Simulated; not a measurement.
# Relaxation around a Se vacancy in CdSe

A Se vacancy in CdSe, a crystal with space group F4̄3m: charge state +2, in a supercell of 53 atoms. The atoms were relaxed with r²SCAN.

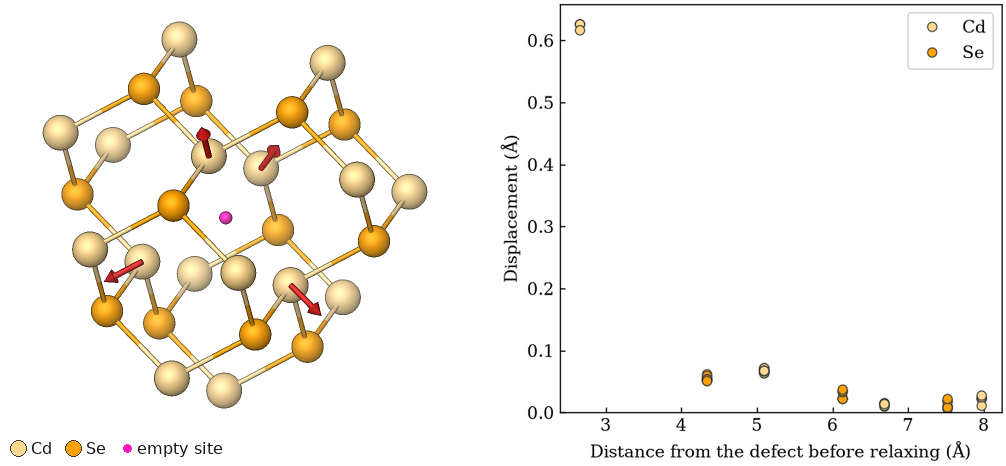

Left: the surroundings of the defect before relaxing, with arrows 2 times as long as the displacements. Right: how far each atom moves.

The nearest neighbours of the empty site are four Cd. Their distance from it grows from 2.66 to 3.28 Å on average. The largest displacement is 0.63 Å; beyond 6.5 Å, half the shortest distance between a defect and its periodic image, no atom moves by more than 0.03 Å.

Measured cost: 8.2 s on 1 × NVIDIA GB200 (shared by up to 2 runs) with 32 threads of Arm Neoverse V2, shared host (relaxation of atoms, r2SCAN, Cd27Se26, 53 atoms, charge +2, k-mesh 1×1×1, cutoff 500 eV).
